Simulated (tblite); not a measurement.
# Run report: C$_{2}$H$_{8}$SSi$_{2}$, md calculation

C$_{2}$H$_{8}$SSi$_{2}$, computed with GFN1-xTB, R-SCC, ddPCM solvent (tblite 0.8.0).

The run did not end well. The geometry was optimised with GFN1-xTB.

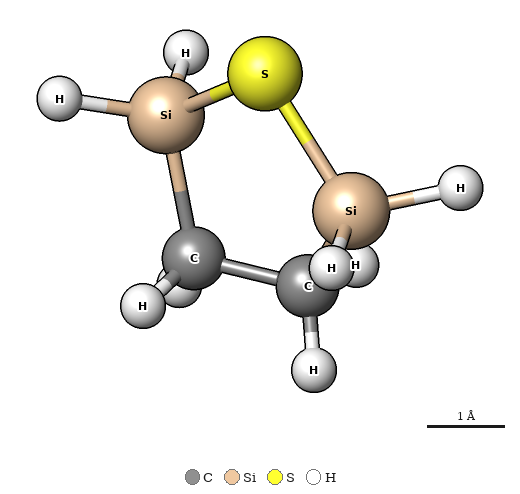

*The structure as given in the input (ball-and-stick view, seen at a tilt).*

Bond lengths as drawn: C–C 1.57 Å, C–H 1.10 Å, C–Si 1.92 Å, H–Si 1.45 to 1.46 Å and S–Si 2.11 Å.

**What the run reported**

| quantity | value |
| --- | --- |
| outcome | stopped at the time limit |
| hardware | 1 thread of Arm Neoverse N1, 60 GiB of memory available, shared host |
| wall time | 2 min |
| peak memory | 0.094 GiB |

**Diagnosis**

The run was cut off by its time limit, so the output is incomplete.

**Input file (run.py)**
```python
# GFN1-xTB molecular dynamics with ASE
import json
import numpy as np
from ase.io import read
from tblite.ase import TBLite
from ase.units import Hartree
from ase.units import Debye
from ase import units
from ase.md.velocitydistribution import MaxwellBoltzmannDistribution, Stationary, ZeroRotation
from ase.md.bussi import Bussi

mol = read("geom.xyz")
start = mol.get_positions()

mol.calc = TBLite(method="GFN1-xTB", solvation=("ddX", 4.81, "pcm"), verbosity=0)
MaxwellBoltzmannDistribution(mol, temperature_K=1200, rng=np.random.default_rng(571))
Stationary(mol)
ZeroRotation(mol)
dyn = Bussi(mol, timestep=0.5 * units.fs, temperature_K=600, taut=100 * units.fs, rng=np.random.default_rng(571), trajectory="md.traj", logfile="-", loginterval=10)
dyn.run(400)
print(f"E: {mol.get_potential_energy() / Hartree:.6f} Eh")
print(f"Dipole: {np.linalg.norm(mol.get_dipole_moment()) / Debye:.4f} D")
print("Charges:", np.round(mol.get_charges(), 4))
print("Final positions (angstrom):")
for a in mol:
    print(f"{a.symbol:<2} {a.x:12.6f} {a.y:12.6f} {a.z:12.6f}")
json.dump(dict(energy=mol.get_potential_energy(), forces=mol.get_forces().tolist(), dipole=mol.get_dipole_moment().tolist(), charges=mol.get_charges().tolist(),
               symbols=mol.get_chemical_symbols(), start=start.tolist(), final=mol.positions.tolist()), open("results.json", "w"))
```

**File geom.xyz**
```
13

C     -0.229273     1.085257     0.478059
C     -0.823298    -0.330770     0.819376
Si     0.303431    -1.733406     0.135043
S      1.259674    -0.902015    -1.551158
Si     0.606164     1.081631    -1.256132
H     -1.016683     1.835768     0.629098
H      0.524016     1.316249     1.248656
H     -1.815349    -0.390630     0.343073
H     -1.032756    -0.367023     1.896813
H      1.286072    -2.161804     1.118922
H     -0.469578    -2.901913    -0.249462
H      1.733607     1.996369    -1.309570
H     -0.326026     1.472486    -2.302718
```

Launch command:
```bash
python run.py
```

**The program's output**
```
Time[ps]      Etot[eV]     Epot[eV]     Ekin[eV]    T[K]
0.0000        -434.2107    -436.4536       2.2429  1334.8
0.0050        -434.3539    -435.2722       0.9183   546.5
0.0100        -434.2926    -434.9633       0.6707   399.2
0.0150        -434.2922    -435.2706       0.9783   582.2
0.0200        -434.3949    -435.5800       1.1851   705.2
0.0250        -434.5344    -435.6645       1.1301   672.5
0.0300        -434.6324    -435.7220       1.0896   648.4
0.0350        -434.7340    -435.6770       0.9430   561.2
0.0400        -434.7167    -435.3735       0.6568   390.9
0.0450        -434.6790    -435.5090       0.8300   494.0
0.0500        -434.7441    -435.4451       0.7010   417.2
0.0550        -434.6560    -435.6452       0.9892   588.7
0.0600        -434.5990    -435.4588       0.8598   511.7
0.0650        -434.5650    -435.5509       0.9859   586.7
0.0700        -434.5567    -435.7633       1.2066   718.1
0.0750        -434.6280    -435.3188       0.6908   411.1
0.0800        -434.6253    -435.3818       0.7565   450.2
0.0850        -434.6459    -435.4566       0.8107   482.5
0.0900        -434.6037    -435.5153       0.9116   542.5
0.0950        -434.5223    -435.4348       0.9125   543.0
0.1000        -434.5477    -435.4703       0.9225   549.0
0.1050        -434.5047    -435.4058       0.9011   536.2
```
